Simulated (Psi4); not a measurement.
C2H3Al: single-point calculation

C2H3Al (AlH2(CCH)), computed with CCSD/cc-pVTZ, RHF (Psi4 1.11).

The geometry comes from this level: GFN2-xTB.

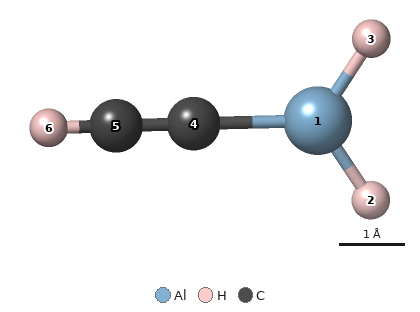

**Figure 1.** The structure (ball-and-stick view, seen at a tilt; atoms are numbered from 1 in the order of the input). Sticks mark near contacts. Bond lengths as drawn: Al–C 1.94 Å, Al–H 1.55 Å, C–C 1.21 Å and C–H 1.06 Å.

Input (job.inp):
```
memory 1.6 GB

molecule molecule1 {
  0 1
  Al     0.636700     1.104060     0.008270
  H      2.184640     1.168380     0.055200
  H     -0.074300     2.481620    -0.025410
  C     -0.337220    -0.577860    -0.007010
  C     -0.942540    -1.629920    -0.012640
  H     -1.467290    -2.546290    -0.018410
  symmetry c1
}

set basis cc-pVTZ
set puream true
set scf_type pk
set num_frozen_docc 7

energy('ccsd')
print_variables()
```

Run on 1 thread of Intel Xeon (Emerald Rapids), 16 GiB of memory available, shared host.

Run as:
```bash
psi4 job.inp job.out -n 1
```

What the program printed:
```
Psi4 1.11 release

   => Loading Basis Set <=

    Name: CC-PVTZ
    Role: ORBITAL
    Keyword: BASIS

         ---------------------------------------------------------
                                   SCF
                              RHF Reference
                        1 Threads,   1525 MiB Core
         ---------------------------------------------------------

  ==> Geometry <==

    Molecular point group: c1
    Full point group: C1

    Geometry (in Angstrom), charge = 0, multiplicity = 1:

       Center              X                  Y                   Z               Mass
    ------------   -----------------  -----------------  -----------------  -----------------
         AL           0.590961515679     1.022433800880     0.008292102161    26.981538530000
         H            2.138901515679     1.086753800880     0.055222102161     1.007825032230
         H           -0.120038484321     2.399993800880    -0.025387897839     1.007825032230
         C           -0.382958484321    -0.659486199120    -0.006987897839    12.000000000000
         C           -0.988278484321    -1.711546199120    -0.012617897839    12.000000000000
         H           -1.513028484321    -2.627916199120    -0.018387897839     1.007825032230

  Running in c1 symmetry.

  Rotational constants: A =      4.89508  B =      0.15475  C =      0.15001 [cm^-1]
  Rotational constants: A = 146750.69583  B =   4639.35811  C =   4497.18894 [MHz]
  Nuclear repulsion =   68.903994349311347

  Charge       = 0
  Multiplicity = 1
  Electrons    = 28
  Nalpha       = 14
  Nbeta        = 14

  ==> Algorithm <==

  SCF Algorithm Type is PK.
  DIIS enabled.
  MOM disabled.
  Fractional occupation disabled.
  Guess Type is SAD.
  Energy threshold   = 1.00e-08
  Density threshold  = 1.00e-08
  Integral threshold = 1.00e-12

  ==> Primary Basis <==

  Basis Set: CC-PVTZ
    Blend: CC-PVTZ
    Number of shells: 50
    Number of basis functions: 136
    Number of Cartesian functions: 154
    Spherical Harmonics?: true
    Max angular momentum: 3

  ==> Integral Setup <==

  Using in-core PK algorithm.
   Calculation information:
      Number of atoms:                   6
      Number of AO shells:              50
      Number of primitives:            136
      Number of atomic orbitals:       154
      Number of basis functions:       136

      Integral cutoff                 1.00e-12
      Number of threads:                 1

  Performing in-core PK
  Using 86797172 doubles for integral storage.
  We computed 734279 shell quartets total.
  Whereas there are 813450 unique shell quartets.

  ==> DiskJK: Disk-Based J/K Matrices <==

    J tasked:                  Yes
    K tasked:                  Yes
    wK tasked:                  No
    Memory [MiB]:             1144
    Schwarz Cutoff:          1E-12

  Minimum eigenvalue in the overlap matrix is 9.7108809201E-05.
  Reciprocal condition number of the overlap matrix is 1.8247740686E-05.
    Using symmetric orthogonalization.

  ==> Pre-Iterations <==

  SCF Guess: Superposition of Atomic Densities via on-the-fly atomic UHF (no occupation information).

   -------------------------
    Irrep   Nso     Nmo
   -------------------------
     A        136     136
   -------------------------
    Total     136     136
   -------------------------

  ==> Iterations <==

                        Total Energy        Delta E     RMS |[F,P]|

   @RHF iter SAD:  -318.12849834343660   -3.18128e+02   0.00000e+00
   @RHF iter   1:  -319.31192647582304   -1.18343e+00   2.45553e-03 ADIIS/DIIS
   @RHF iter   2:  -319.35966235941595   -4.77359e-02   1.08261e-03 ADIIS/DIIS
   @RHF iter   3:  -319.37072586643592   -1.10635e-02   2.41583e-04 ADIIS/DIIS
   @RHF iter   4:  -319.37134526293522   -6.19396e-04   9.64215e-05 DIIS
   @RHF iter   5:  -319.37147037636004   -1.25113e-04   1.37160e-05 DIIS
   @RHF iter   6:  -319.37147508042136   -4.70406e-06   4.37997e-06 DIIS
   @RHF iter   7:  -319.37147590233712   -8.21916e-07   2.02089e-06 DIIS
   @RHF iter   8:  -319.37147620953425   -3.07197e-07   8.63782e-07 DIIS
   @RHF iter   9:  -319.37147627703200   -6.74978e-08   1.60903e-07 DIIS
   @RHF iter  10:  -319.37147627850470   -1.47270e-09   2.44934e-08 DIIS
   @RHF iter  11:  -319.37147627852477   -2.00657e-11   3.13603e-09 DIIS
  Energy and wave function converged.

  ==> Post-Iterations <==

    Orbital Energies [Eh]
    ---------------------

    Doubly Occupied:

       1A    -58.484564     2A    -11.239379     3A    -11.213780
       4A     -4.900126     5A     -3.215327     6A     -3.213015
       7A     -3.212806     8A     -1.015422     9A     -0.740053
      10A     -0.611202    11A     -0.496406    12A     -0.441557
      13A     -0.401993    14A     -0.394917

    Virtual:

      15A      0.033446    16A      0.124218    17A      0.131371
      18A      0.144238    19A      0.159120    20A      0.175526
      21A      0.187437    22A      0.208293    23A      0.256820
      24A      0.266127    25A      0.298460    26A      0.333305
      27A      0.361865    28A      0.368096    29A      0.410751
      30A      0.422542    31A      0.487274    32A      0.501737
      33A      0.513000    34A      0.543287    35A      0.622659
      36A      0.634240    37A      0.641003    38A      0.641174
      39A      0.674896    40A      0.740206    41A      0.796810
      42A      0.804260    43A      0.830897    44A      0.850054
      45A      0.857973    46A      0.868163    47A      0.892338
      48A      0.915985    49A      0.936899    50A      0.945142
      51A      0.957622    52A      1.006054    53A      1.037037
      54A      1.066333    55A      1.104777    56A      1.129824
      57A      1.154256    58A      1.176590    59A      1.262112
      60A      1.263221    61A      1.297769    62A      1.388367
      63A      1.392463    64A      1.417882    65A      1.482836
      66A      1.513150    67A      1.601688    68A      1.664206
      69A      1.768418    70A      1.773016    71A      1.775438
      72A      1.889974    73A      2.244513    74A      2.355884
      75A      2.381676    76A      2.386880    77A      2.408170
      78A      2.462776    79A      2.591567    80A      2.803799
      81A      2.807700    82A      2.810876    83A      2.829148
      84A      2.829751    85A      2.836636    86A      2.891075
      87A      3.024133    88A      3.073971    89A      3.151581
      90A      3.160873    91A      3.229232    92A      3.241392
      93A      3.242863    94A      3.248493    95A      3.264855
      96A      3.332819    97A      3.405006    98A      3.412398
      99A      3.420216   100A      3.442869   101A      3.521976
     102A      3.589730   103A      3.614490   104A      3.618037
     105A      3.626202   106A      3.670363   107A      3.700315
     108A      3.748335   109A      3.776671   110A      3.803939
     111A      3.811564   112A      3.875459   113A      3.967117
     114A      3.972187   115A      4.100323   116A      4.128167
     117A      4.224707   118A      4.257718   119A      4.264199
     120A      4.271075   121A      4.340541   122A      4.345458
     123A      4.369661   124A      4.559236   125A      4.697543
     126A      4.803050   127A      4.839023   128A      4.871274
     129A      5.087075   130A      5.140286   131A      5.845238
     132A      6.023538   133A      6.051362   134A      6.471957
     135A      8.214545   136A     16.354777

    Final Occupation by Irrep:
              A
    DOCC [    14 ]
    NA   [    14 ]
    NB   [    14 ]

  @RHF Final Energy:  -319.37147627852477

   => Energetics <=

    Nuclear Repulsion Energy =             68.9039943493113469
    One-Electron Energy =                -577.3898491508932693
    Two-Electron Energy =                 189.1143785230571268
    Total Energy =                       -319.3714762785248240

Computation Completed

Properties will be evaluated at   0.000000,   0.000000,   0.000000 [a0]

Properties computed using the SCF density matrix

 Multipole Moments:

 ------------------------------------------------------------------------------------
     Multipole            Electronic (a.u.)      Nuclear  (a.u.)        Total (a.u.)
 ------------------------------------------------------------------------------------

 L = 1.  Multiply by 2.5417464519 to convert [e a0] to [Debye]
 Dipole X            :         -0.0608999           -0.0738648           -0.1347647
 Dipole Y            :         -0.0923754           -0.1430968           -0.2354723
 Dipole Z            :         -0.0038577            0.0030403           -0.0008174
 Magnitude           :                                                    0.2713105

 ------------------------------------------------------------------------------------

	total time  =          8 seconds =       0.13 minutes
 MINTS: Wrapper to libmints.

   Calculation information:
      Number of threads:                 1
      Number of atoms:                   6
      Number of AO shells:              50
      Number of SO shells:              50
      Number of primitives:            136
      Number of atomic orbitals:       154
      Number of basis functions:       136

      Number of irreps:                  1
      Integral cutoff                 1.00e-12
      Number of functions per irrep: [ 136 ]

 OEINTS: Overlap, kinetic, potential, dipole, and quadrupole integrals
         stored in file 35.

      Computing two-electron integrals...done
      Computed 36570660 non-zero two-electron integrals.
        Stored in file 33.

	Wfn Parameters:
	--------------------
	Wavefunction         = CCSD
	Number of irreps     = 1
	Number of MOs        = 136
	Number of active MOs = 129
	AO-Basis             = NONE
	Semicanonical        = false
	Reference            = RHF
	Print Level          = 1

	IRREP	# MOs	# FZDC	# DOCC	# SOCC	# VIRT	# FZVR
	-----	-----	------	------	------	------	------
	 A	   136	    7	    7	    0	    122	    0
	Transforming integrals...
	IWL integrals will be deleted.
	(OO|OO)...
	Presorting SO-basis two-electron integrals.
	Sorting File: SO Ints (nn|nn) nbuckets = 1
	Constructing frozen core operators
	Starting first half-transformation.
	Sorting half-transformed integrals.
	First half integral transformation complete.
	Starting second half-transformation.
	Two-electron integral transformation complete.
	(OO|OV)...
	Starting second half-transformation.
	Two-electron integral transformation complete.
	(OO|VV)...
	Starting second half-transformation.
	Two-electron integral transformation complete.
	(OV|OO)...
	Starting first half-transformation.
	Sorting half-transformed integrals.
	First half integral transformation complete.
	Starting second half-transformation.
	Two-electron integral transformation complete.
	(OV|OV)...
	Starting second half-transformation.
	Two-electron integral transformation complete.
	(OV|VV)...
	Starting second half-transformation.
	Two-electron integral transformation complete.
	(VV|OO)...
	Starting first half-transformation.
	Sorting half-transformed integrals.
	First half integral transformation complete.
	Starting second half-transformation.
	Two-electron integral transformation complete.
	(VV|OV)...
	Starting second half-transformation.
	Two-electron integral transformation complete.
	(VV|VV)...
	Starting second half-transformation.
	Two-electron integral transformation complete.
	Frozen core energy     =   -353.20990495380750

	Size of irrep 0 of <ab|cd> integrals:    221.533 (MW) /   1772.268 (MB)
	Total:                                   221.533 (MW) /   1772.268 (MB)

	Size of irrep 0 of <ia|bc> integrals:     12.711 (MW) /    101.687 (MB)
	Total:                                    12.711 (MW) /    101.687 (MB)

	Size of irrep 0 of tijab amplitudes:       0.729 (MW) /      5.835 (MB)
	Total:                                     0.729 (MW) /      5.835 (MB)

	Nuclear Rep. energy          =     68.90399434931135
	SCF energy                   =   -319.37147627852477
	One-electron energy          =    -61.92803450522192
	Two-electron energy          =     26.86246883119450
	Reference energy             =   -319.37147627852357

	total time  =         21 seconds =       0.35 minutes
            **************************
            *                        *
            *        CCENERGY        *
            *                        *
            **************************

    Nuclear Rep. energy (wfn)     =   68.903994349311347
    SCF energy          (wfn)     = -319.371476278524767
    Reference energy    (file100) = -319.371476278523573

    Input parameters:
    -----------------
    Wave function   =     CCSD
    Reference wfn   =     RHF
    Brueckner       =     No
    Memory (Mbytes) =     1600.0
    Maxiter         =     50
    R_Convergence   =     1.0e-07
    E_Convergence   =     1.0e-06
    Restart         =     Yes
    DIIS            =     Yes
    AO Basis        =     NONE
    ABCD            =     NEW
    Cache Level     =     2
    Cache Type      =     LOW
    Print Level     =     1
    Num. of threads =     1
    # Amps to Print =     10
    Print MP2 Amps? =     No
    Analyze T2 Amps =     No
    Print Pair Ener =     No
    Local CC        =     No
    SCS-MP2         =     False
    SCSN-MP2        =     False
    SCS-CCSD        =     False

MP2 correlation energy -0.3801276275655915
                Solving CC Amplitude Equations
                ------------------------------
  Iter             Energy              RMS        T1Diag      D1Diag    New D1Diag    D2Diag
  ----     ---------------------    ---------   ----------  ----------  ----------   --------
     0        -0.380127627565591    0.000e+00    0.000000    0.000000    0.000000    0.168880
     1        -0.386885184181024    6.949e-02    0.010298    0.024900    0.024900    0.165548
     2        -0.400795206461979    2.660e-02    0.010603    0.024782    0.024782    0.176746
     3        -0.403435614782018    1.018e-02    0.012336    0.028623    0.028623    0.180831
     4        -0.403648534093847    3.148e-03    0.012595    0.029010    0.029010    0.182607
     5        -0.403731027744015    9.355e-04    0.012656    0.029122    0.029122    0.183113
     6        -0.403741929311271    2.836e-04    0.012656    0.029126    0.029126    0.183218
     7        -0.403743898019882    8.570e-05    0.012652    0.029122    0.029122    0.183232
     8        -0.403745580932241    3.385e-05    0.012651    0.029125    0.029125    0.183239
     9        -0.403745545412589    1.213e-05    0.012651    0.029127    0.029127    0.183240
    10        -0.403745211174793    5.072e-06    0.012651    0.029128    0.029128    0.183239
    11        -0.403745319252046    1.901e-06    0.012651    0.029129    0.029129    0.183239
    12        -0.403745274796377    5.532e-07    0.012651    0.029129    0.029129    0.183239
    13        -0.403745299703910    1.756e-07    0.012651    0.029129    0.029129    0.183239
    14        -0.403745301731204    6.264e-08    0.012651    0.029129    0.029129    0.183239

    Iterations converged.

    Largest TIA Amplitudes:
              5  18         0.0192701672
              6  17         0.0158552331
              5  22        -0.0104359670
              5  10        -0.0104156945
              5  50        -0.0097274732
              2   7        -0.0096803132
              2   1        -0.0096109800
              6  23        -0.0082833328
              6  31        -0.0078217136
              6  48         0.0069662021

    Largest TIjAb Amplitudes:
      5   5   5   5        -0.0659179230
      6   6   2   2        -0.0435818450
      5   5   0   5         0.0307611054
      5   5   5   0         0.0307611054
      5   6   5   2         0.0303369401
      6   5   2   5         0.0303369401
      6   6   2   6        -0.0299364636
      6   6   6   2        -0.0299364636
      6   6   6   6        -0.0293783041
      5   6   5   6         0.0268800052

    SCF energy       (wfn)                    = -319.371476278524767
    Reference energy (file100)                = -319.371476278523573

    Opposite-spin MP2 correlation energy      =   -0.299845503022304
    Same-spin MP2 correlation energy          =   -0.080282124543287
    Singles MP2 correlation energy            =   -0.000000000000000
    MP2 correlation energy                    =   -0.380127627565591
      * MP2 total energy                      = -319.751603906089144

    Opposite-spin CCSD correlation energy     =   -0.333817373475252
    Same-spin CCSD correlation energy         =   -0.069927928255953
    Singles CCSD correlation energy           =    0.000000000000000
    CCSD correlation energy                   =   -0.403745301731204
      * CCSD total energy                     = -319.775221580254765

  Variable Map:
  ----------------------------------------------------------------------------
  "CC D1 DIAGNOSTIC"                      =>       0.029129068599
  "CC D2 DIAGNOSTIC"                      =>       0.183239154252
  "CC NEW D1 DIAGNOSTIC"                  =>       0.029129068599
  "CC T1 DIAGNOSTIC"                      =>       0.012651111309
  "CCSD CORRELATION ENERGY"               =>      -0.403745301731
  "CCSD DOUBLES ENERGY"                   =>      -0.403745301731
  "CCSD ITERATIONS"                       =>      14.000000000000
  "CCSD OPPOSITE-SPIN CORRELATION ENERGY" =>      -0.333817373475
  "CCSD SAME-SPIN CORRELATION ENERGY"     =>      -0.069927928256
  "CCSD SINGLES ENERGY"                   =>       0.000000000000
  "CCSD TOTAL ENERGY"                     =>    -319.775221580255
  "CURRENT CORRELATION ENERGY"            =>      -0.403745301731
  "CURRENT ENERGY"                        =>    -319.775221580255
  "CURRENT REFERENCE ENERGY"              =>    -319.371476278525
  "DD SOLVATION ENERGY"                   =>       0.000000000000
  "HF KINETIC ENERGY"                     =>     319.277790726306
  "HF POTENTIAL ENERGY"                   =>    -638.649267004831
  "HF TOTAL ENERGY"                       =>    -319.371476278525
  "HF VIRIAL RATIO"                       =>       2.000293429593
  "MP2 CORRELATION ENERGY"                =>      -0.380127627566
  "MP2 DOUBLES ENERGY"                    =>      -0.380127627566
  "MP2 OPPOSITE-SPIN CORRELATION ENERGY"  =>      -0.299845503022
  "MP2 SAME-SPIN CORRELATION ENERGY"      =>      -0.080282124543
  "MP2 SINGLES ENERGY"                    =>      -0.000000000000
  "MP2 TOTAL ENERGY"                      =>    -319.751603906089
  "NUCLEAR REPULSION ENERGY"              =>      68.903994349311
  "ONE-ELECTRON ENERGY"                   =>    -577.389849150893
  "PCM POLARIZATION ENERGY"               =>       0.000000000000
  "PE ENERGY"                             =>       0.000000000000
  "SCF ITERATION ENERGY"                  =>    -319.371476278525
  "SCF ITERATIONS"                        =>      11.000000000000
  "SCF TOTAL ENERGY"                      =>    -319.371476278525
  "TWO-ELECTRON ENERGY"                   =>     189.114378523057

  Array Variable Map:
  ----------------------------------------------------------------------------
  "CURRENT DIPOLE"                        =>      -0.134764713270 ... -0.000817389286 1 by 3
  "SCF DIPOLE"                            =>      -0.134764713270 ... -0.000817389286 1 by 3
  "SCF TOTAL ENERGIES"                    =>    -318.128498343437 ... -319.371476278525 1 by 12

    Psi4 run time: 0:00:55.09
```

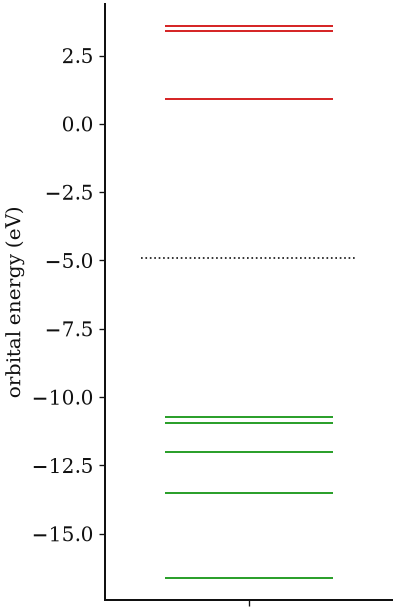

**Figure 2.** Orbital energies near the frontier (SCF reference); the dotted line parts filled from empty levels, and levels within 0.02 eV of each other stand side by side. Highest filled −10.75 eV, lowest empty 0.91 eV, 11.66 eV apart.

Key numbers:

- outcome: converged
- total energy: −319.775222 hartree
- SCF energy: −319.371476 hartree
- MP2 energy: −319.751604 hartree
- CCSD energy: −319.775222 hartree
- correlation energy: −0.403745 hartree
- basis functions: 136
- T1 diagnostic: 0.013
- HOMO of the SCF reference: −10.75 eV
- LUMO of the SCF reference: 0.91 eV
- wall time: 56 s
- peak memory: 1.5 GiB
